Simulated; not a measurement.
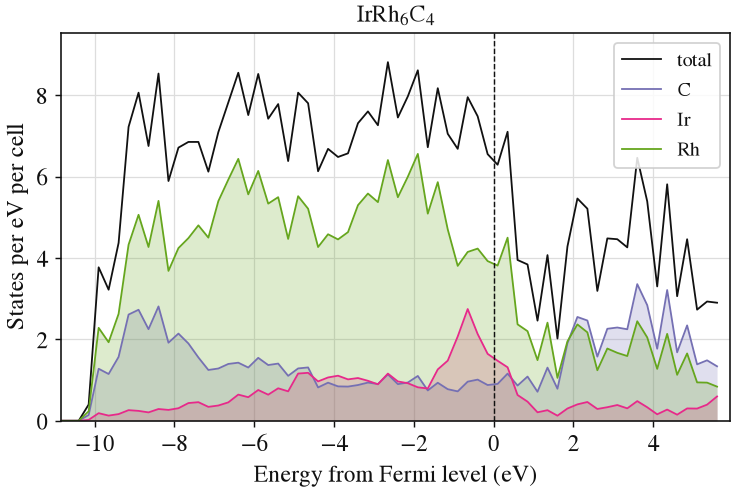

Density of states. Energies are counted from the Fermi level. The partial curves are projected on Löwdin-orthogonalised atomic shells.

System: IrRh$_{6}$C$_{4}$, space group P1, 11 atoms in the cell, a cell with substituted atoms.

```
Ir C Rh
1.0
     6.06677    0.08667   -0.03517
    -2.95833    5.19942    0.01385
    -0.01864   -0.00229    3.19094
Ir C Rh
1 4 6
Cartesian
  -0.0064 0.1704 0.0617
  4.2108 0.9721 1.5657
  1.7862 0.9794 1.5198
  2.9187 3.1680 1.7533
  -0.0477 3.4513 3.1529
  1.8755 2.4673 3.0514
  4.2409 2.5222 0.0409
  2.9977 0.5066 0.0545
  -1.1675 4.2955 1.8659
  1.1524 4.2089 1.5515
  0.1097 2.0245 1.5069
```

Computed with an electronic-structure code: DFT with r2SCAN, PAW plane waves, U = 2.08 eV, J = 0.7 eV on Ir d; U = 1.66 eV, J = 0.49 eV on Rh d, no spin polarisation, 4×4×6 k mesh, 500 eV cutoff, Fermi-Dirac smearing of 0.1 eV.

### What is the density of states at the Fermi level?

It is a metal. The density of states at the Fermi level is about 6.4 per eV and cell (mean within 0.25 eV), or 0.58 per atom.

### What carries the states at the Fermi level?

By projected weight, the states within 0.3 eV of the Fermi level are Rh (60 %), Ir (25 %) and C (15 %).

The structure was built from a prototype or by substitution, so it need not be a known phase. The atoms aren't at rest in this cell (largest force 8.9 eV/Å), so the relaxed material can differ. The cell is at 104 GPa in this functional. Spin-orbit coupling is left out, which matters for Ir.

Timing: the run behind this (11 atoms in its input) took 5.3 min on 2 threads (processor not recorded). The program was a development build.
